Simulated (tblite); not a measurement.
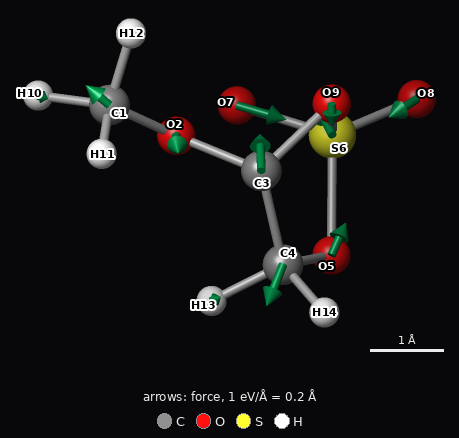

Starting geometry of C$_{3}$H$_{5}$O$_{5}$S (multiplicity 2) with the computed forces as green arrows. Style: ball-and-stick. Shown from a free direction.

The calculation used GFN2-xTB geometry optimisation, gas phase in tblite. 

> Is this structure relaxed? If not, where do the atoms go?

It isn't relaxed: the largest force vector, on C atoms, is 3.65 eV/Å. The final displacements have little in common with the starting forces (cosine between the two patterns 0.14). Over 125 geometry steps the energy falls by 1.758 eV. The atom that moves furthest after the best rigid fit is H11 (1.57 Å). By element the largest moves are H 1.57 Å, O 1.13 Å, C 0.36 Å, S 0.24 Å. Among the contacts that change: O2–S6 2.615 → 3.285 Å, O5–S6 1.683 → 1.603 Å, S6–O7 1.496 → 1.421 Å, S6–O9 1.699 → 1.632 Å. Bond angles that change, for instance: O2–C3–O9 103.1° → 118.5°, O2–C3–C4 106.9° → 115.4°, C3–O9–S6 97.2° → 105.2°. Among other motions, torsion angles change about O2–C3 by about 95°.

The GFN2-xTB geometry optimisation behind this (14 atoms in its input) took 0.84 s on one thread of Arm Neoverse V1, with a peak memory of 0.17 GiB. The host was shared with other jobs, which can slow a run.
